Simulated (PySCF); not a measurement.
C$_{6}$H$_{8}$N$_{3}$ (SMILES Cn1c(C#N)cc[n+]1C) (charge +1)

```xyz
17

C    -0.0152   -1.6853   -0.5437
N     0.2528   -0.3309   -0.1581
C     1.4310    0.3213   -0.1800
C     2.6311   -0.2835   -0.6128
N     3.6021   -0.7740   -0.9631
C     1.2186    1.6201    0.2824
C    -0.1312    1.6880    0.5715
N    -0.6890    0.5040    0.2987
C    -2.0599    0.1145    0.4437
H     0.9132   -2.1477   -0.8768
H    -0.4083   -2.2572    0.2992
H    -0.7365   -1.7191   -1.3627
H     1.9529    2.3926    0.3873
H    -0.7020    2.5129    0.9512
H    -2.4838   -0.1788   -0.5188
H    -2.6287    0.9565    0.8323
H    -2.1541   -0.7214    1.1397
```

Geometry: GFN2-xTB.

The calculation used PySCF, PBE0/pcSseg-1, SCF density, gas phase, non-relativistic.

Q: What will maps of the electron density and electron localisation function show?

A: C–N (1.14 Å): ρ is about 3.6 e/Å³ halfway; the ELF peaks at about 0.85 between the atoms: a multiple bond.
N–N (1.34 Å): ρ at the midpoint is about 2.6 e/Å³; the ELF peaks at about 0.90 between the atoms, as expected for a covalent bond.
C–C (1.38 Å): ρ at the midpoint is about 2.1 e/Å³; the ELF peaks at about 0.95 between the atoms, as expected for a covalent bond.
C–H (1.07 Å): the density is about 2.1 e/Å³ at the midpoint; the ELF climbs to about 1 towards the hydrogen, as it does in any bond to H (an ordinary covalent bond to hydrogen).

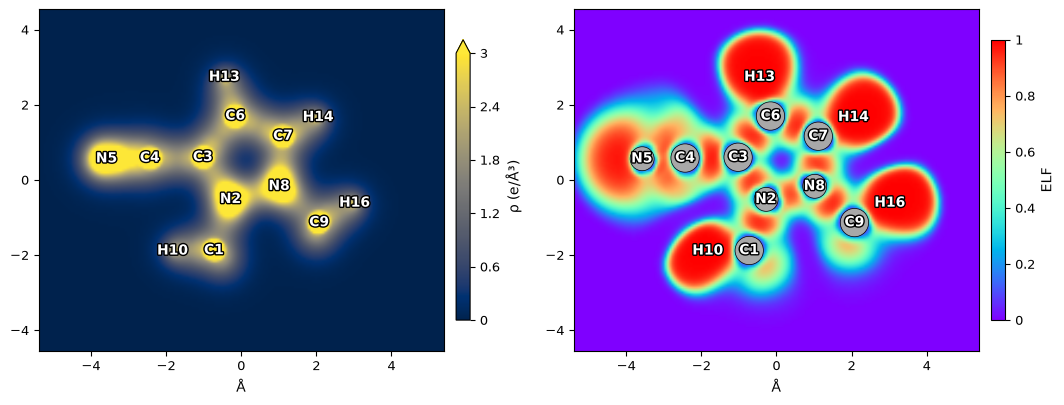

Computed electron density and electron localisation function on the plane of atoms C7, C6 and H13, in this order. Grey discs cover the atomic cores in the ELF map. 

The PBE0/pcSseg-1 NMR shielding run behind this (17 atoms in its input) needed 35 s on one thread of Arm Neoverse V1, with a peak memory of 0.91 GiB. The host was shared with other jobs.
